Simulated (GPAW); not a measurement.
# C2H2FSi: property calculation

The run: property calculation of C2H2FSi, multiplicity 2. Method and program: PBE/dzp, UKS, scalar-relativistic datasets (GPAW 26.7.0).

The geometry comes from this level: GFN2-xTB.

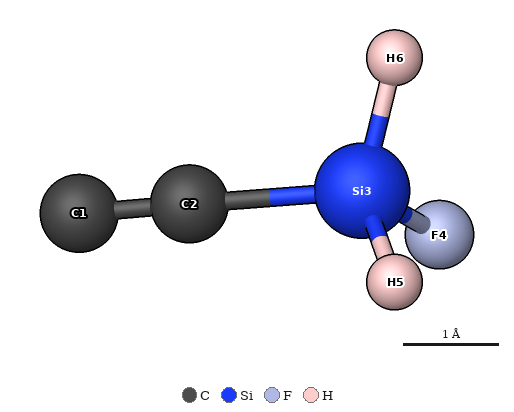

The input geometry (ball-and-stick view, seen at a tilt; atoms are numbered from 1 in the order of the input). Bond lengths as drawn: C–C 1.20 Å, C–Si 1.86 Å, F–Si 1.61 Å and H–Si 1.45 Å.

### Input file (mol.py)
```python
import numpy as np
from ase.io import read
from ase.units import Debye
from gpaw import GPAW

# Atomic positions
atoms = read('mol.xyz')
atoms.center(vacuum=4.5)
atoms.set_initial_magnetic_moments([0.25, 0.25, 0.25, 0.25, 0.0, 0.0])

# Calculator
calculator = GPAW(mode='lcao',
                  symmetry='off',
                  maxiter=150,
                  h=0.18,
                  basis='dzp',
                  xc='PBE',
                  occupations={'name': 'fermi-dirac', 'width': 0.0, 'fixmagmom': True},
                  txt='-')
atoms.calc = calculator

energy = atoms.get_potential_energy()
print(f'Energy                  {energy:.5f} eV')
forces = atoms.get_forces()
print('Forces (eV/Ang)')
for symbol, f in zip(atoms.symbols, forces):
    print(f'{symbol:2} {f[0]:9.4f} {f[1]:9.4f} {f[2]:9.4f}')
dipole = atoms.get_dipole_moment() / Debye
print(f'Dipole = {np.linalg.norm(dipole):.3f} D')
print('Moments:', atoms.get_magnetic_moments().round(3))
```

### File mol.xyz
```
6

C      0.762240    -2.064150     1.146660
C      0.438240    -1.041070     0.612900
Si    -0.113150     0.522580    -0.237440
F     -1.470170     0.196070    -1.031420
H      0.859890     0.877730    -1.257380
H     -0.477050     1.508840     0.766670
```

Launched with:
```bash
python3 -u mol.py | tee mol.out
```

### Log
```
__  _  _
 | _ |_)|_||  |
 |__||  | ||/\| - 26.7.0

units:  Angstrom and eV
cores:  1
OpenMP: False

Versions:
  Python: 3.12.14
  ASE:    3.29.0
  Numpy:  2.5.5
  Scipy:  1.18.1
  Libxc:  7.0.0

        _gpaw.cpython-312-aarch64-linux-gnu.so

Input parameters:
  mode=LCAO(),
  basis={'default': 'dzp'},
  h=0.18,
  maxiter=150,
  occupations=Occupations(name='fermi-dirac', width=0.0, fixmagmom=True),
  symmetry=Symmetry(point_group=False, time_reversal=False),
  xc=XC(name='PBE')
         .---------------------------.
        /|                           |
       / |                           |
      /  |                           |
     /   |                           |
    /    |                           |
   /     |                           |
  /      |                           |
 *       |                           |
 |       |          H                |
 |       |                           |
 |       |          CC               |
 |       |      F      H             |
 |       |                           |
 |       .---------------------------.
 |      /                           /
 |     /                           /
 |    /                           /
 |   /                           /
 |  /                           /
 | /                           /
 |/                           /
 *---------------------------*

Atoms  # Å, Bohr magnetons
|   | symbol |        x |        y |        z |    initial magnetic moments |
|---|--------|----------|----------|----------|-----------------------------|
| 0 |      C | 6.732410 | 4.500000 | 6.904040 | ( 0.0000,  0.0000,  0.2500) |
| 1 |      C | 6.408410 | 5.523080 | 6.370280 | ( 0.0000,  0.0000,  0.2500) |
| 2 |     Si | 5.857020 | 7.086730 | 5.519940 | ( 0.0000,  0.0000,  0.2500) |
| 3 |      F | 4.500000 | 6.760220 | 4.725960 | ( 0.0000,  0.0000,  0.2500) |
| 4 |      H | 6.830060 | 7.441880 | 4.500000 | ( 0.0000,  0.0000,  0.0000) |
| 5 |      H | 5.493120 | 8.072990 | 6.524050 | ( 0.0000,  0.0000,  0.0000) |

Unit cell  # Å
| periodic |         x |         y |         z |   lengths |    angles |
|----------|-----------|-----------|-----------|-----------|-----------|
|       no | 11.330060 |  0.000000 |  0.000000 | 11.330060 | 90.000000 |
|       no |  0.000000 | 12.572990 |  0.000000 | 12.572990 | 90.000000 |
|       no |  0.000000 |  0.000000 | 11.404040 | 11.404040 | 90.000000 |

Number of symmetries: 1
Symmetry operations  # r_c * U_cc + t_c -> r_c
|   | kind |            matrix            |
|---|------|------------------------------|
| 0 |  E   |  1, 0, 0,  0, 1, 0,  0, 0, 1 |

BZ-sampling:
  Number of BZ points: 1
  Number of IBZ points: 1

  Monkhorst-Pack size: [1, 1, 1]
  Monkhorst-Pack shift: [0, 0, 0]

K-points  # in reciprocal-cell coordinates
|   |                                coordinates |     weight |
|---|--------------------------------------------|------------|
| 0 | (  0.00000000,   0.00000000,   0.00000000) | 1.00000000 |

basis functions: 62
Spin-components: 2 (collinear spins)
Bands:           18
Projectors:      26
Spin-degeneracy: 1
Datatype:        <class 'float'>

  Storage: CPU
  Wave functions: 17_856 bytes (17_856 per core)

Parallelization:
  kpt:    1
  domain: 1
  band:   1

Density:
  Valence electrons: 21.0
  Components: 2
  Grid points: [64 68 64]
  Charge: 0.0  # |e|

Potential:
  Grid points: [64 68 64]

species:
  C:
    name:    Carbon
    Z:       6.0
    valence: 4
    core:    2
    charge:  0.0  # [|e|]
    file:    C.PBE.gz
    compensation charges:
      type: gauss
      rc: 0.20  # [Å]
      lmax: 2
    cutoffs:
      filter: 1.14  # [Å]
      core: 1.14  # [Å]
    projectors
    | kind |    occ | energy [eV] | rcut [Å] |
    |------|--------|-------------|----------|
    |   2s |  2.000 |     -13.751 |    0.635 |
    |   2p |  2.000 |      -5.284 |    0.635 |
    |    s |        |      13.461 |    0.635 |
    |    p |        |      21.927 |    0.635 |
    |    d |        |       0.000 |    0.635 |

    LCAO basis set for C:
      Name: dzp
      File: C.dzp.basis.gz
      Number of radial functions: 5
      Number of spherical harmonics: 13
        l=0, rc=5.5469 Bohr: 2s-sz confined orbital
        l=1, rc=6.6719 Bohr: 2p-sz confined orbital
        l=0, rc=3.0312 Bohr: 2s-dz split-valence wave
        l=1, rc=3.7500 Bohr: 2p-dz split-valence wave
        l=2, rc=6.6719 Bohr: d-type Gaussian polarization
      Number of RI-basis functions 0

  Si:
    name:    Silicon
    Z:       14.0
    valence: 4
    core:    10
    charge:  0.0  # [|e|]
    file:    Si.PBE.gz
    compensation charges:
      type: gauss
      rc: 0.33  # [Å]
      lmax: 2
    cutoffs:
      filter: 1.86  # [Å]
      core: 2.06  # [Å]
    projectors
    | kind |    occ | energy [eV] | rcut [Å] |
    |------|--------|-------------|----------|
    |   3s |  2.000 |     -10.812 |    1.058 |
    |   3p |  2.000 |      -4.081 |    1.058 |
    |    s |        |      16.399 |    1.058 |
    |    p |        |      23.130 |    1.058 |
    |    d |        |       0.000 |    1.058 |

    LCAO basis set for Si:
      Name: dzp
      File: Si.dzp.basis.gz
      Number of radial functions: 5
      Number of spherical harmonics: 13
        l=0, rc=6.8594 Bohr: 3s-sz confined orbital
        l=1, rc=9.0625 Bohr: 3p-sz confined orbital
        l=0, rc=3.8906 Bohr: 3s-dz split-valence wave
        l=1, rc=5.2344 Bohr: 3p-dz split-valence wave
        l=2, rc=9.0625 Bohr: d-type Gaussian polarization
      Number of RI-basis functions 0

  F:
    name:    Fluorine
    Z:       9.0
    valence: 7
    core:    2
    charge:  0.0  # [|e|]
    file:    F.PBE.gz
    compensation charges:
      type: gauss
      rc: 0.20  # [Å]
      lmax: 2
    cutoffs:
      filter: 1.14  # [Å]
      core: 0.74  # [Å]
    projectors
    | kind |    occ | energy [eV] | rcut [Å] |
    |------|--------|-------------|----------|
    |   2s |  2.000 |     -29.898 |    0.635 |
    |   2p |  5.000 |     -11.110 |    0.635 |
    |    s |        |      -2.687 |    0.635 |
    |    p |        |      16.102 |    0.635 |
    |    d |        |       0.000 |    0.635 |

    LCAO basis set for F:
      Name: dzp
      File: F.dzp.basis.gz
      Number of radial functions: 5
      Number of spherical harmonics: 13
        l=0, rc=3.8594 Bohr: 2s-sz confined orbital
        l=1, rc=4.8750 Bohr: 2p-sz confined orbital
        l=0, rc=2.0156 Bohr: 2s-dz split-valence wave
        l=1, rc=2.6094 Bohr: 2p-dz split-valence wave
        l=2, rc=4.8750 Bohr: d-type Gaussian polarization
      Number of RI-basis functions 0

  H:
    name:    Hydrogen
    Z:       1.0
    valence: 1
    core:    0
    charge:  0.0  # [|e|]
    file:    H.PBE.gz
    compensation charges:
      type: gauss
      rc: 0.15  # [Å]
      lmax: 2
    cutoffs:
      filter: 0.85  # [Å]
      core: 0.53  # [Å]
    projectors
    | kind |    occ | energy [eV] | rcut [Å] |
    |------|--------|-------------|----------|
    |   1s |  1.000 |      -6.494 |    0.476 |
    |    s |        |      20.717 |    0.476 |
    |    p |        |       0.000 |    0.476 |

    LCAO basis set for H:
      Name: dzp
      File: H.dzp.basis.gz
      Number of radial functions: 3
      Number of spherical harmonics: 5
        l=0, rc=6.4219 Bohr: 1s-sz confined orbital
        l=0, rc=3.6094 Bohr: 1s-dz split-valence wave
        l=1, rc=6.4219 Bohr: p-type Gaussian polarization
      Number of RI-basis functions 0

Reference energy: -12680.661591  # eV

eigensolver:
  <gpaw.new.lcao.eigensolver.LCAOEigensolver object at 0xeb9b4a77c2f0>
density mixing:
  MSR1-Mixer
  Pratt-step length: 0.05
  Maximum mixing coefficient: 0.75
  Old densities: 10
  SVD Regularization: 0.005
  Good broyden scale: 1.0
  Trust region scale: 1.0
  Backstep threshold: 4.0
  History deletion threshold: 6.0
  Fourier metric: weight=20.0, sigma=0.015

occupation numbers:
  Fixed magnetic moment: 1.000
  # Zero width

FastPoissonSolver using
    Stencil: 6*3+1=19 point O(h^6) finite-difference Laplacian
    FFT axes: []
    FST axes: [np.int64(0), np.int64(2), np.int64(1)]

xc functional:
  name: PBE with 2 nearest neighbor stencil
interpolation: tri-quintic # 5. degree polynomial

         .---------------------------.
        /|                           |
       / |                           |
      /  |                           |
     /   |                           |
    /    |                           |
   /     |                           |
  /      |                           |
 *       |                           |
 |       |          H                |
 |       |                           |
 |       |          CC               |
 |       |      F      H             |
 |       |                           |
 |       .---------------------------.
 |      /                           /
 |     /                           /
 |    /                           /
 |   /                           /
 |  /                           /
 | /                           /
 |/                           /
 *---------------------------*

Atoms  # Å, Bohr magnetons
|   | symbol |        x |        y |        z |    initial magnetic moments |
|---|--------|----------|----------|----------|-----------------------------|
| 0 |      C | 6.732410 | 4.500000 | 6.904040 | ( 0.0000,  0.0000,  0.2500) |
| 1 |      C | 6.408410 | 5.523080 | 6.370280 | ( 0.0000,  0.0000,  0.2500) |
| 2 |     Si | 5.857020 | 7.086730 | 5.519940 | ( 0.0000,  0.0000,  0.2500) |
| 3 |      F | 4.500000 | 6.760220 | 4.725960 | ( 0.0000,  0.0000,  0.2500) |
| 4 |      H | 6.830060 | 7.441880 | 4.500000 | ( 0.0000,  0.0000,  0.0000) |
| 5 |      H | 5.493120 | 8.072990 | 6.524050 | ( 0.0000,  0.0000,  0.0000) |

Unit cell  # Å
| periodic |         x |         y |         z |   lengths |    angles |
|----------|-----------|-----------|-----------|-----------|-----------|
|       no | 11.330060 |  0.000000 |  0.000000 | 11.330060 | 90.000000 |
|       no |  0.000000 | 12.572990 |  0.000000 | 12.572990 | 90.000000 |
|       no |  0.000000 |  0.000000 | 11.404040 | 11.404040 | 90.000000 |

Number of symmetries: 1
Symmetry operations  # r_c * U_cc + t_c -> r_c
|   | kind |            matrix            |
|---|------|------------------------------|
| 0 |  E   |  1, 0, 0,  0, 1, 0,  0, 0, 1 |

BZ-sampling:
  Number of BZ points: 1
  Number of IBZ points: 1

  Monkhorst-Pack size: [1, 1, 1]
  Monkhorst-Pack shift: [0, 0, 0]

K-points  # in reciprocal-cell coordinates
|   |                                coordinates |     weight |
|---|--------------------------------------------|------------|
| 0 | (  0.00000000,   0.00000000,   0.00000000) | 1.00000000 |

basis functions: 62
Spin-components: 2 (collinear spins)
Bands:           18
Projectors:      26
Spin-degeneracy: 1
Datatype:        <class 'float'>

  Storage: CPU
  Wave functions: 17_856 bytes (17_856 per core)

Parallelization:
  kpt:    1
  domain: 1
  band:   1

Density:
  Valence electrons: 21.0
  Components: 2
  Grid points: [64 68 64]
  Charge: 0.0  # |e|

Potential:
  Grid points: [64 68 64]

species:
  C:
    name:    Carbon
    Z:       6.0
    valence: 4
    core:    2
    charge:  0.0  # [|e|]
    file:    C.PBE.gz
    compensation charges:
      type: gauss
      rc: 0.20  # [Å]
      lmax: 2
    cutoffs:
      filter: 1.14  # [Å]
      core: 1.14  # [Å]
    projectors
    | kind |    occ | energy [eV] | rcut [Å] |
    |------|--------|-------------|----------|
    |   2s |  2.000 |     -13.751 |    0.635 |
    |   2p |  2.000 |      -5.284 |    0.635 |
    |    s |        |      13.461 |    0.635 |
    |    p |        |      21.927 |    0.635 |
    |    d |        |       0.000 |    0.635 |

    LCAO basis set for C:
      Name: dzp
      File: C.dzp.basis.gz
      Number of radial functions: 5
      Number of spherical harmonics: 13
        l=0, rc=5.5469 Bohr: 2s-sz confined orbital
        l=1, rc=6.6719 Bohr: 2p-sz confined orbital
        l=0, rc=3.0312 Bohr: 2s-dz split-valence wave
        l=1, rc=3.7500 Bohr: 2p-dz split-valence wave
        l=2, rc=6.6719 Bohr: d-type Gaussian polarization
      Number of RI-basis functions 0

  Si:
    name:    Silicon
    Z:       14.0
    valence: 4
    core:    10
    charge:  0.0  # [|e|]
    file:    Si.PBE.gz
    compensation charges:
      type: gauss
      rc: 0.33  # [Å]
      lmax: 2
    cutoffs:
      filter: 1.86  # [Å]
      core: 2.06  # [Å]
    projectors
    | kind |    occ | energy [eV] | rcut [Å] |
    |------|--------|-------------|----------|
    |   3s |  2.000 |     -10.812 |    1.058 |
    |   3p |  2.000 |      -4.081 |    1.058 |
    |    s |        |      16.399 |    1.058 |
    |    p |        |      23.130 |    1.058 |
    |    d |        |       0.000 |    1.058 |

    LCAO basis set for Si:
      Name: dzp
      File: Si.dzp.basis.gz
      Number of radial functions: 5
      Number of spherical harmonics: 13
        l=0, rc=6.8594 Bohr: 3s-sz confined orbital
        l=1, rc=9.0625 Bohr: 3p-sz confined orbital
        l=0, rc=3.8906 Bohr: 3s-dz split-valence wave
        l=1, rc=5.2344 Bohr: 3p-dz split-valence wave
        l=2, rc=9.0625 Bohr: d-type Gaussian polarization
      Number of RI-basis functions 0

  F:
    name:    Fluorine
    Z:       9.0
    valence: 7
    core:    2
    charge:  0.0  # [|e|]
    file:    F.PBE.gz
    compensation charges:
      type: gauss
      rc: 0.20  # [Å]
      lmax: 2
    cutoffs:
      filter: 1.14  # [Å]
      core: 0.74  # [Å]
    projectors
    | kind |    occ | energy [eV] | rcut [Å] |
    |------|--------|-------------|----------|
    |   2s |  2.000 |     -29.898 |    0.635 |
    |   2p |  5.000 |     -11.110 |    0.635 |
    |    s |        |      -2.687 |    0.635 |
    |    p |        |      16.102 |    0.635 |
    |    d |        |       0.000 |    0.635 |

    LCAO basis set for F:
      Name: dzp
      File: F.dzp.basis.gz
      Number of radial functions: 5
      Number of spherical harmonics: 13
        l=0, rc=3.8594 Bohr: 2s-sz confined orbital
        l=1, rc=4.8750 Bohr: 2p-sz confined orbital
        l=0, rc=2.0156 Bohr: 2s-dz split-valence wave
        l=1, rc=2.6094 Bohr: 2p-dz split-valence wave
        l=2, rc=4.8750 Bohr: d-type Gaussian polarization
      Number of RI-basis functions 0

  H:
    name:    Hydrogen
    Z:       1.0
    valence: 1
    core:    0
    charge:  0.0  # [|e|]
    file:    H.PBE.gz
    compensation charges:
      type: gauss
      rc: 0.15  # [Å]
      lmax: 2
    cutoffs:
      filter: 0.85  # [Å]
      core: 0.53  # [Å]
    projectors
    | kind |    occ | energy [eV] | rcut [Å] |
    |------|--------|-------------|----------|
    |   1s |  1.000 |      -6.494 |    0.476 |
    |    s |        |      20.717 |    0.476 |
    |    p |        |       0.000 |    0.476 |

    LCAO basis set for H:
      Name: dzp
      File: H.dzp.basis.gz
      Number of radial functions: 3
      Number of spherical harmonics: 5
        l=0, rc=6.4219 Bohr: 1s-sz confined orbital
        l=0, rc=3.6094 Bohr: 1s-dz split-valence wave
        l=1, rc=6.4219 Bohr: p-type Gaussian polarization
      Number of RI-basis functions 0

Reference energy: -12680.661591  # eV

eigensolver:
  <gpaw.new.lcao.eigensolver.LCAOEigensolver object at 0xeb9b3bad8c50>
density mixing:
  MSR1-Mixer
  Pratt-step length: 0.05
  Maximum mixing coefficient: 0.75
  Old densities: 10
  SVD Regularization: 0.005
  Good broyden scale: 1.0
  Trust region scale: 1.0
  Backstep threshold: 4.0
  History deletion threshold: 6.0
  Fourier metric: weight=20.0, sigma=0.015

occupation numbers:
  Fixed magnetic moment: 1.000
  # Zero width

FastPoissonSolver using
    Stencil: 6*3+1=19 point O(h^6) finite-difference Laplacian
    FFT axes: []
    FST axes: [np.int64(0), np.int64(2), np.int64(1)]

xc functional:
  name: PBE with 2 nearest neighbor stencil
interpolation: tri-quintic # 5. degree polynomial

Initialization done in: 4.750 s

convergence criteria:
- Maximum [total energy] change in last 3 cyles: 0.0005 eV / valence electron
- Maximum integral of absolute [dens]ity change: 0.0001 electrons / valence electron
- Maximum integral of absolute [eigenst]ate change: 4e-08 eV^2 / valence electron
maximum number of iterations: 150

SCF iterations
|iter     |     time |      energy | eigst |  dens |  magmom |
|---------|----------|-------------|-------|-------|---------|
|iter:   1| 00:00:05 |  -29.571866 |      c|       |  +0.9987|
|iter:   2| 00:00:06 |  -29.248530 |      c| -0.63 |  +0.9987|
|iter:   3| 00:00:07 |  -28.336720 |      c| -0.67 |  +0.9996|
|iter:   4| 00:00:08 |  -28.451284 |      c| -1.12 |  +0.9998|
|iter:   5| 00:00:09 |  -28.294685 |      c| -1.29 |  +0.9999|
|iter:   6| 00:00:10 |  -28.316613 |      c| -1.67 |  +1.0000|
|iter:   7| 00:00:11 |  -28.320387 |      c| -2.18 |  +1.0000|
|iter:   8| 00:00:12 |  -28.321305c|      c| -2.54 |  +1.0000|
|iter:   9| 00:00:13 |  -28.321470c|      c| -2.88 |  +1.0000|
|iter:  10| 00:00:14 |  -28.321498c|      c| -3.23 |  +1.0000|
|iter:  11| 00:00:15 |  -28.321501c|      c| -3.68 |  +1.0000|
|iter:  12| 00:00:16 |  -28.321501c|      c| -4.36c|  +1.0000|

Converged in 12 steps
SCF loop duration: 11.595 s (0.966 s/step)
Energy contributions relative to reference atoms: (reference = -12680.661591)

Energy contributions:
  Kinetic:          31.934191
  Coulomb:         -29.920947
  Zero:              0.314491
  External:          0.000000
  Xc:              -30.649236
  Entropy:           0.000000
  Spinorbit:         0.000000
  ----------------------------
  Free energy:     -28.321501
  Extrapolated:    -28.321501

dipole moment: (0.204821, 0.195295, 0.073743)  # |e|*Ang

Total magnetic moment: (0.000000, 0.000000, 0.999989)

Local magnetic moments
|        x |        y |        z |
|----------|----------|----------|
| 0.000000 | 0.000000 | 0.376724 |  # C    0
| 0.000000 | 0.000000 | 0.007812 |  # C    1
| 0.000000 | 0.000000 | 0.012534 |  # Si   2
| 0.000000 | 0.000000 | 0.003124 |  # F    3
| 0.000000 | 0.000000 | 0.000562 |  # H    4
| 0.000000 | 0.000000 | 0.000507 |  # H    5

Fermi levels: -3.882, -6.612
Eigenvalues  # (at kpt = [0.000, 0.000, 0.000])
| band index |      eig [eV] | occ [0-1] |      eig [eV] | occ [0-1] |
|------------|---------------|-----------|---------------|-----------|
|          0 |       -29.525 |     1.000 |       -29.520 |     1.000 |
|        ... |               |           |               |           |
|          3 |       -11.589 |     1.000 |       -11.427 |     1.000 |
|          4 |       -10.805 |     1.000 |       -10.775 |     1.000 |
|          5 |       -10.712 |     1.000 |       -10.710 |     1.000 |
|          6 |        -9.787 |     1.000 |        -9.209 |     1.000 |
|          7 |        -8.742 |     1.000 |        -8.662 |     1.000 |
|          8 |        -8.678 |     1.000 |        -7.362 |     1.000 |
|          9 |        -7.709 |     1.000 |        -7.200 |     1.000 |
|         10 |        -7.544 |     1.000 |        -6.025 |     0.000 |
|         11 |        -1.739 |     0.000 |        -1.365 |     0.000 |
|         12 |        -0.941 |     0.000 |        -0.358 |     0.000 |
|         13 |         0.801 |     0.000 |         0.820 |     0.000 |
|         14 |         1.239 |     0.000 |         1.558 |     0.000 |
|         15 |         1.948 |     0.000 |         1.981 |     0.000 |
|         16 |         3.935 |     0.000 |         4.054 |     0.000 |
|         17 |         4.924 |     0.000 |         4.922 |     0.000 |

Gap: 4.286 eV
Transition (v -> c):
  (s=1, k=0, n=10, [0.00, 0.00, 0.00]) -> (s=0, k=0, n=11, [0.00, 0.00, 0.00])
No difference between direct/indirect transitions
vacuum-level: 0.000  # V
Energy                  -28.32150 eV

Forces  # eV/Ang
|        x |        y |        z |
|----------|----------|----------|
|  1.21714 | -3.77599 |  1.98336 |  # C    0
| -1.26467 |  4.23228 | -2.17144 |  # C    1
|  0.40756 | -1.21355 |  0.65291 |  # Si   2
| -1.10948 | -0.33249 | -0.69152 |  # F    3
|  0.71331 |  0.39408 | -0.37180 |  # H    4
|  0.08959 |  0.68129 |  0.57419 |  # H    5

Force computation time: 0.331  # s
Forces (eV/Ang)
C     1.2171   -3.7760    1.9834
C    -1.2647    4.2323   -2.1714
Si    0.4076   -1.2136    0.6529
F    -1.1095   -0.3325   -0.6915
H     0.7133    0.3941   -0.3718
H     0.0896    0.6813    0.5742
Dipole = 1.405 D
Moments: [0.377 0.008 0.013 0.003 0.001 0.001]
```

### Key numbers

```json
{"quantity": "outcome", "value": "converged"}
{"quantity": "energy relative to the program's reference atoms", "value": "−28.3215 eV"}
{"quantity": "basis functions", "value": "62"}
{"quantity": "largest force", "value": "4.922 eV/Å"}
{"quantity": "dipole moment", "value": "1.40 D"}
{"quantity": "hardware", "value": "1 thread of Arm Neoverse V2, 24 GiB of memory available, shared host"}
{"quantity": "wall time", "value": "17 s"}
{"quantity": "peak memory", "value": "1 GiB"}
```
